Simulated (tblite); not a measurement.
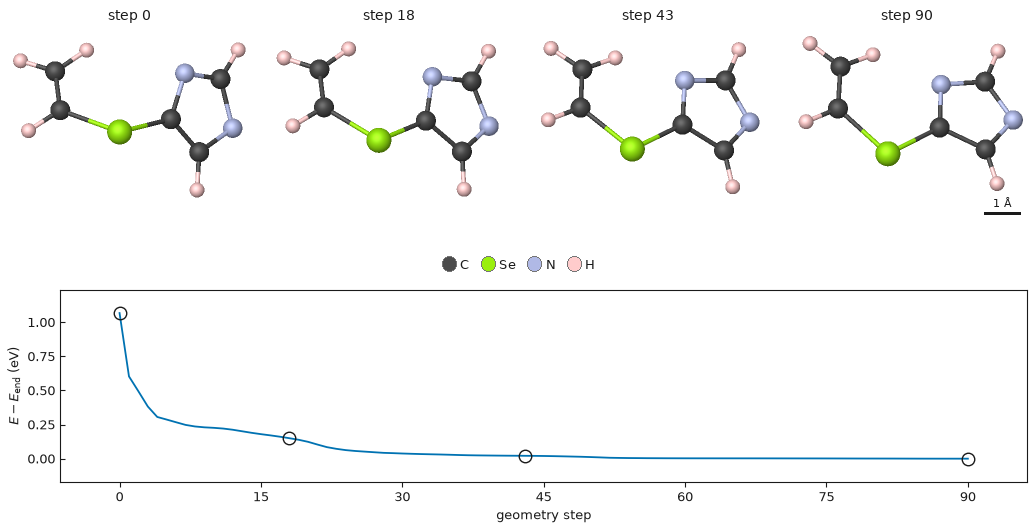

Frames of a relaxation of C5H5N2Se (multiplicity 2), marked on the history of the run. The picture is a ball-and-stick view, seen at a tilt.

These are results of tblite, GFN2-xTB geometry optimisation, gas phase, not measurements. 

### What happens along the run?

The Se atom moves most after the best rigid fit: 0.91 Å. By element the largest moves are Se 0.91 Å, H 0.76 Å, N 0.75 Å, C 0.41 Å. Among the contacts that change: C–N 1.435 → 1.309 Å, C–N 1.438 → 1.346 Å, C–C 1.351 → 1.439 Å, C–Se 1.923 → 1.840 Å. Bond angles that change, for instance: Se–C–H 118.1° → 110.3°, C–Se–C 112.6° → 106.3°, C–C–H 118.3° → 123.3°. Among other motions, torsion angles change about C–Se by about 60°, C–Se by about 35°. Over 90 geometry steps the energy falls by 1.067 eV. Cost: 0.95 s on 1 thread of AMD EPYC 7R43 64-Core Processor (shared host). From step 0 to 18: an N atom moves most (0.34 Å), energy −0.917 eV. From step 18 to 43: Se and H atoms move most (0.36 Å), energy −0.129 eV. From step 43 to 90: Se and H atoms move most (0.31 Å), energy −0.021 eV.

```csv
step,"E − E(0), eV"
0,0.0000
1,-0.4643
2,-0.5734
3,-0.6851
4,-0.7616
5,-0.7807
6,-0.8004
7,-0.8197
8,-0.8312
9,-0.8376
10,-0.8413
14,-0.8777
18,-0.9171
23,-0.9951
27,-1.0201
31,-1.0316
35,-1.0385
39,-1.0440
44,-1.0468
48,-1.0517
52,-1.0607
56,-1.0637
61,-1.0647
65,-1.0649
69,-1.0651
73,-1.0655
77,-1.0660
82,-1.0665
86,-1.0672
90,-1.0673
```
